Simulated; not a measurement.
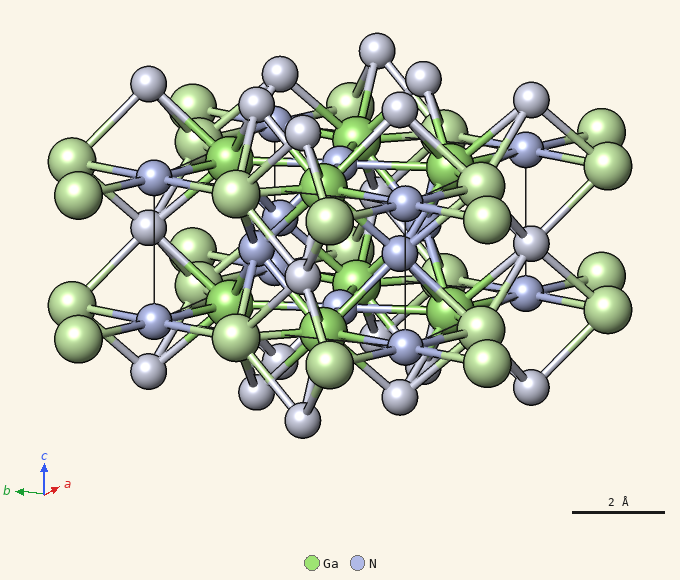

Figure 1. The structure as given in the input (ball-and-stick view of the cell of the calculation, seen at an oblique angle; neighbours outside the cell are drawn fainter).

# Single-point calculation, with input and output: Ga2N3

Ga2N3 (P4/mbm, 10 atoms in the cell), computed with DFT PBE, scalar-relativistic, plane waves, PAW, no spin polarisation.

The structure was made by swapping elements on the sites of another compound; it need not be a known phase. It belongs to a series of runs on one base structure; here: Th3Ga2 type (P4/mbm, No. 127). Figures and captions count atoms from 1; the log counts them from 0 in places.

### Input
```yaml
crystal:
  lattice:
    - [6.1119844031, 0.0, 0.0]
    - [0.0, 6.1119844031, 0.0]
    - [0.0, 0.0, 3.2271277648]
  atoms:
    - { symbol: Ga, position: [0.3827, 0.8827, 0.0] }
    - { symbol: Ga, position: [0.1173, 0.3827, 0.0] }
    - { symbol: Ga, position: [0.6173, 0.1173, 0.0] }
    - { symbol: Ga, position: [0.8827, 0.6173, 0.0] }
    - { symbol: "N", position: [0.0, 0.0, 0.0] }
    - { symbol: "N", position: [0.5, 0.5, 0.0] }
    - { symbol: "N", position: [0.1768, 0.6768, 0.5] }
    - { symbol: "N", position: [0.3232, 0.1768, 0.5] }
    - { symbol: "N", position: [0.8232, 0.3232, 0.5] }
    - { symbol: "N", position: [0.6768, 0.8232, 0.5] }
basis:
  ecutwfc: 420
kpoints:
  mp_grid: { grid: [4, 4, 6] }
hamiltonian:
  xc: pbe
scf:
  occupations: { method: gaussian, width: 0.1 }
  lower_state_search: "off"
output:
  forces: true
  stress: true
  eigenvalues: true
```

Hardware: 1 thread of Intel Xeon (Sapphire Rapids), 176 GiB of memory available, shared host.

Launch command:
```bash
dft run input.yaml --threads 1 --pin off --max-ram 2560MiB --backend cpu --events-out ev --progress --plain --runs-dir out
```

### Output
```
Engine: dft, x86_64-unknown-linux-gnu
Pseudopotentials: kind: paw
Pseudopotential: Ga, paw, valence charge 13, recommended cutoff 420 eV (normal), Ga.paw
Pseudopotential: N, paw, valence charge 5, recommended cutoff 420 eV (normal), N.paw
Functional definition: PBE
  parameter kappa = 0.804
  parameter beta = 0.06672455060314922
  exchange = pbe_x(kappa = kappa, mu = beta*pi^2/3)
  correlation = pbe_c(beta = beta)
Crystal: 10 atoms, lattice volume = 120.554 Å³
Basis set: ecut = 420 eV, 2367 PW (Γ), exchange–correlation on 90×90×48 points (8 copies of the dense FFT grid, shifted against one another)
Bands: 51, of which v1, the nominal top of the filled ones, is band 41 counted from 1 (40 counted from 0)
Symmetry: 16 space group operations
Space group: P4/mbm (ITA 127), of the structure as read, at distance tolerance 4.9e-5 Å
k-points: 24 of 96
Non-local potential: Ga, projectors of the file, l = 0: 2, l = 1: 2, l = 2: 3, l = 3: 1
Non-local potential: N, projectors of the file, l = 0: 2, l = 1: 2, l = 2: 1
PAW form: soft (Blöchl's): semilocal exchange-correlation on the pseudo side does not see the compensation charge
PAW one-centre angular grid: Ga, 590 points (default); XC on 64 Gauss nodes
PAW one-centre angular grid: N, 110 points (default); XC on 64 Gauss nodes
Initial density: superposition of atomic densities (neutral atoms: chi_scale 0, normalization atom), corrected by the library's trained network
Initial wavefunctions: pseudopotential atomic-orbital guess
Functional: x = pbe(κ = 0.804, μ = 0.2195149727645171), c = pbe(β = 0.06672455060314922)
SCF iter   1: F=—  HF=-17415.387093 eV  |F-HF|=—  |Δ(HF+E_count)|=         —  Δρ=1.25e-2  dr2=2.24e-1  ethr=1.77e-3  ⟨swp⟩=6.0  Hψ=4052  notcnv=0  defer=5
preconditioner: auto → Kerker (q_TF=auto, 2.559 Å⁻¹)  [metal: Δε(μ)=0.054 eV  Ē_g=13.026 eV  σ=0.100 eV  W_gap=0.29  n_scr=38 (ndim 8)  ℏωp=30.6 eV  f_vac=0.000  D(μ)=5.99/eV (n_scr^D=50)]
SCF iter   2: F=—  HF=-17415.370647 eV  |F-HF|=—  |Δ(HF+E_count)|=   1.64e-2  Δρ=5.76e-3  dr2=6.10e-2  ethr=2.74e-4  ⟨swp⟩=1.0  Hψ=1416  notcnv=0  defer=6
SCF iter   3: F=—  HF=-17415.364267 eV  |F-HF|=—  |Δ(HF+E_count)|=   6.38e-3  Δρ=1.15e-3  dr2=1.65e-3  ethr=7.44e-5  ⟨swp⟩=1.0  Hψ=1155  notcnv=0  defer=6
SCF iter   4: F=—  HF=-17415.364330 eV  |F-HF|=—  |Δ(HF+E_count)|=   6.26e-5  Δρ=5.24e-4  dr2=2.78e-4  ethr=2.02e-6  ⟨swp⟩=2.0  Hψ=1999  notcnv=0  defer=6
SCF iter   5: F=—  HF=-17415.364136 eV  |F-HF|=—  |Δ(HF+E_count)|=   1.93e-4  Δρ=2.44e-4  dr2=9.77e-5  ethr=3.39e-7  ⟨swp⟩=2.0  Hψ=1835  notcnv=0  defer=6
SCF iter   6: F=—  HF=-17415.364183 eV  |F-HF|=—  |Δ(HF+E_count)|=   4.67e-5  Δρ=8.34e-5  dr2=9.91e-6  ethr=1.19e-7  ⟨swp⟩=3.0  Hψ=2322  notcnv=0  defer=6
SCF iter   7: F=—  HF=-17415.364186 eV  |F-HF|=—  |Δ(HF+E_count)|=   2.96e-6  Δρ=2.25e-5  dr2=5.45e-7  ethr=1.21e-8  ⟨swp⟩=2.0  Hψ=1549  notcnv=0  defer=6
SCF iter   8: F=-17415.364186 eV  HF=-17415.364186 eV  |F-HF|=4.74e-9  |Δ(HF+E_count)|=   2.83e-7  Δρ=4.81e-6  dr2=3.54e-8  ethr=1.22e-10  ⟨swp⟩=8.8  Hψ=4970  notcnv=0
SCF 1 converged in 8 iterations: F = -17415.364186 eV  dr2 = 3.54e-8
  greatest PAW one-centre occupation: 0.996 electrons in one spin orbital (limit 2), on the Ga atom at site 3 (counted from 0), in its partial waves of l = 2
SCF converged after 8 iterations
Free energy (F): -17415.364186 eV
Harris-Foulkes:  -17415.364186 eV  (|F-HF|=4.74e-9)
Internal energy: -17415.330504 eV  (E = F + TS)
E sigma→0 (E₀):  -17415.347345 eV
Entropy (-TS):   -0.033683 eV (-3.368 meV/atom)
Fermi energy:    7.927825 eV
--- Per-component energies (eV) ---
  E_band       = -182.479129
  E_kinetic    = 1182.482849
  E_local      = -8564.220414  (includes V_loc(G=0)·N_el)
  E_nonlocal   = 1990.840734
  E_hartree    = 3820.847364
  E_xc         = -616.149256
  E_vxc        = -662.862662  (∫ρ·V_xc dr)
  E_paw        = -8722.047812  (= ΣΔE_a)
  E_vpaw       = -1770.411335  (= ΣTr[D̂ρ^β])
  E_aug_tail   = -0.000075  (compensation charges beyond the density's cutoff)
  E_ewald      = -6507.083894
  E_smearing   = -0.033683  (= −TS)
  E_closure    = 0.000000  (closes the sum)
  Σ components = -17415.364186   (vs F -17415.364186, Δ=0.00e0)
--- Forces (eV/Å), atoms counted from 1 ---
  atom   1  Ga    -5.77328728    -5.77328728     0.00000000
  atom   2  Ga     5.77328728    -5.77328728     0.00000000
  atom   3  Ga     5.77328728     5.77328728     0.00000000
  atom   4  Ga    -5.77328728     5.77328728     0.00000000
  atom   5  N      0.00000000     0.00000000     0.00000000
  atom   6  N      0.00000000    -0.00000000     0.00000000
  atom   7  N      0.09683656     0.09683656     0.00000000
  atom   8  N     -0.09683656     0.09683656     0.00000000
  atom   9  N     -0.09683656    -0.09683656     0.00000000
  atom  10  N      0.09683656    -0.09683656     0.00000000
  max |Σ_I F_I| component: 1.83e-15 eV/Å
--- Stress (GPa, compression-positive) ---
       -4.855505       0.000000       0.000000
        0.000000      -4.855505       0.000000
        0.000000       0.000000     -23.255943
  P = ⅓ Tr σ = -10.9890 GPa (-109.890 kbar)
--- Band table (eV; the first three rows and the last of 24) ---
  k-point 0: bands = ["-7.8390", "-7.7530", "-7.3459", "-7.3459", "-7.3270", "-7.2225", "-7.1846", "-6.9403", "-6.8625", "-6.7718", "-6.7718", "-6.7450", "-6.7450", "-6.6833", "-6.6519", "-6.6374", "-6.5198", "-6.5198", "-6.5175", "-6.4112", "-6.4112", "-5.3577", "-5.0499", "-5.0499", "-4.8227", "-3.7422", "0.2280", "2.4288", "2.4288", "3.1858", "5.4799", "5.6694", "5.6694", "6.1988", "7.1852", "7.2117", "7.2117", "7.2431", "7.2431", "7.2522", "7.5287", "7.8588", "8.5630", "8.6673", "8.6673", "9.2653", "11.8623", "11.8623", "13.1485", "14.4154", "15.0176"]
  k-point 1: bands = ["-7.7972", "-7.7484", "-7.3299", "-7.3243", "-7.3243", "-7.2355", "-7.0818", "-6.9020", "-6.8473", "-6.8473", "-6.8302", "-6.7139", "-6.7139", "-6.6854", "-6.6546", "-6.6479", "-6.5436", "-6.5436", "-6.5163", "-6.3935", "-6.3935", "-5.0391", "-4.8260", "-4.8260", "-4.7325", "-3.8187", "0.4551", "2.4310", "2.6788", "2.6788", "4.7700", "4.7700", "5.4504", "5.6661", "5.6726", "6.9865", "6.9865", "7.2848", "7.6509", "7.8954", "7.8954", "8.2111", "8.3376", "8.3376", "9.0000", "9.1850", "11.9406", "11.9406", "12.7679", "13.9142", "15.3914"]
  k-point 2: bands = ["-7.7549", "-7.7384", "-7.4945", "-7.2831", "-7.2703", "-7.2703", "-6.9772", "-6.9772", "-6.9000", "-6.7663", "-6.7031", "-6.6686", "-6.6678", "-6.6678", "-6.6469", "-6.5805", "-6.5805", "-6.5137", "-6.3619", "-6.3619", "-6.3151", "-4.5389", "-4.3701", "-4.3441", "-4.3441", "-4.2179", "1.0028", "1.2030", "2.7416", "2.7416", "3.7926", "4.1401", "4.1401", "4.8208", "5.8764", "6.7007", "6.7007", "6.9530", "7.2698", "7.7824", "7.7824", "7.9112", "8.2122", "8.2122", "8.8140", "9.7281", "11.7873", "11.7873", "12.3885", "14.2408", "14.9546"]
  k-point 23: bands = ["-7.7378", "-7.7378", "-7.4599", "-7.4599", "-7.2540", "-7.2540", "-7.0612", "-7.0612", "-6.7503", "-6.7503", "-6.6937", "-6.6937", "-6.6841", "-6.6841", "-6.6013", "-6.6013", "-6.5227", "-6.5227", "-6.3430", "-6.3430", "-4.7621", "-4.7621", "-4.6796", "-4.6796", "-4.1113", "-4.1113", "0.0128", "0.0128", "4.0413", "4.0413", "4.6055", "4.6055", "4.6288", "4.6288", "5.9521", "5.9521", "6.2652", "6.2652", "7.0558", "7.0558", "7.1153", "7.1153", "8.4745", "8.4745", "9.1818", "9.1818", "9.2642", "9.2642", "14.3741", "14.3741", "15.4248"]
```

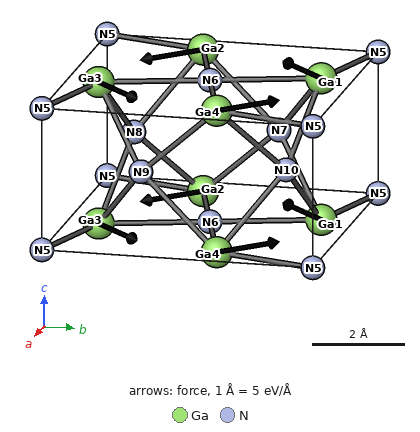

Figure 2. Forces on the atoms as black arrows (ball-and-stick view of the cell of the calculation, seen slightly off an axis; atoms are numbered from 1 in the order of the input); the smallest are left out. The largest act on all 4 Ga atoms (8.16 eV/Å). The geometry is not a stationary point of this energy.

### Summary

| quantity | value |
| --- | --- |
| outcome | converged |
| space group (tolerance 0.01 Å) | P4/mbm (127) |
| electrons treated | 82 |
| free energy | −17415.3642 eV |
| Fermi energy | 7.928 eV |
| gap on the k-point mesh | none (metallic) |
| pressure | −10.99 GPa |
| largest force (length of the vector) | 8.165 eV/Å |
| wall time | 11 s |
| peak memory | 0.45 GiB |
